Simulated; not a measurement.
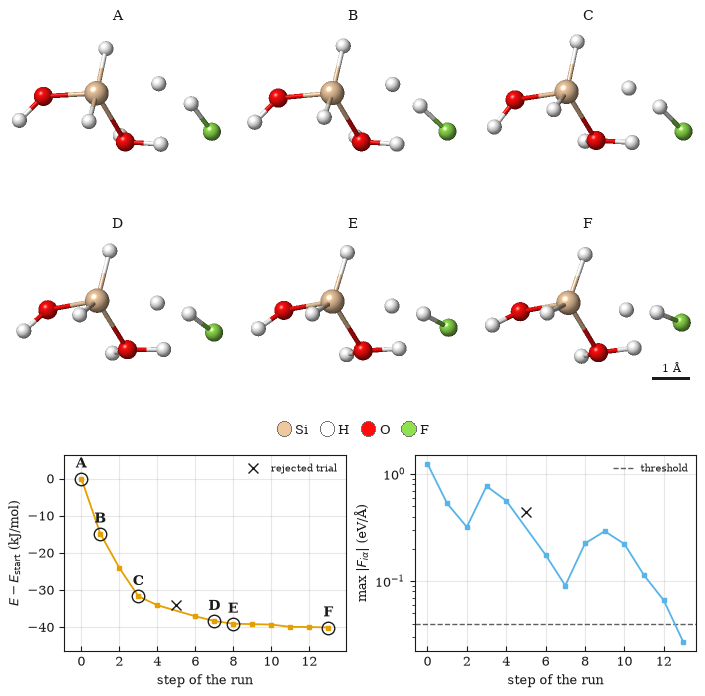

Frames of a constrained relaxation of SiH7O2F, marked on the history of the run. Style: ball-and-stick. Shown from a free direction.

The reaction that was planned forms Si1–O7, H6–F9, H2–H8 and breaks Si1–H2, H6–O7, H8–F9 (atoms numbered from 1 in input order).

Level of theory: RKS PBE0-D4/def2-SVP. (held fixed: the distance between atoms 1 (Si) and 7 (O), the distance between atoms 6 (H) and 9 (F), the distance between atoms 2 (H) and 8 (H), the distance between atoms 1 (Si) and 2 (H), the distance between atoms 6 (H) and 7 (O), the distance between atoms 8 (H) and 9 (F), counting from 1; force threshold 0.04 eV/Å; at most 150 steps)

Describe the path.

Over 12 accepted moves (13 points after the start) the energy falls by 40.1 kJ/mol. Largest force component left free by the constraints: 1.2 eV/Å at the start, 0.027 eV/Å at the end. The line search rejected the trial step at point 5 of the run, counted from 0. The largest moves after the best rigid fit, 0.58 Å, are those of H and F atoms. Largest moves by element: F 0.58 Å, H 0.58 Å, O 0.41 Å, Si 0.07 Å. Some distances before and after: O–Si 1.643 → 1.698 Å, H–Si 1.459 → 1.490 Å, H–O 0.961 → 0.969 Å. Among the angles between lasting bonds that change: H–Si–H 153.5° → 123.5°, H–Si–O 98.1° → 120.3°, H–Si–O 89.4° → 101.9°. Among other motions, groups turn about O–Si by about 35°, O–Si by about 30°. From step 0 to 1: an H atom moves most (0.21 Å), energy −14.8 kJ/mol. From step 1 to 3: an H atom moves most (0.28 Å), energy −16.8 kJ/mol. From step 3 to 7: H and F atoms move most (0.23 Å), energy −6.68 kJ/mol. From step 7 to 8: the F atom moves most (0.15 Å), energy −0.74 kJ/mol. From step 8 to 13: the F atom moves most (0.16 Å), energy −1.01 kJ/mol.

```tsv
step	E − E(0), kJ/mol	largest force component, eV/Å	note
0	0.00	1.2467	
1	-14.83	0.5298	
2	-24.05	0.3199	
3	-31.68	0.7690	
4	-34.11	0.5622	
5	-34.01	0.4442	rejected
6	-37.09	0.1755	
7	-38.36	0.0907	
8	-39.10	0.2245	
9	-39.20	0.2920	
10	-39.32	0.2220	
11	-39.94	0.1132	
12	-39.98	0.0661	
13	-40.11	0.0268
```

Timing: the PBE0-D4/def2-SVP run behind this (11 atoms in its input) took 15 s on 4 threads of Arm Neoverse V2. Command: `dft run in.yaml --threads 4 --pin off --events-out ev --progress --plain --max-ram 9574MiB`. The host was shared, so the time is rough. The program was a development build.
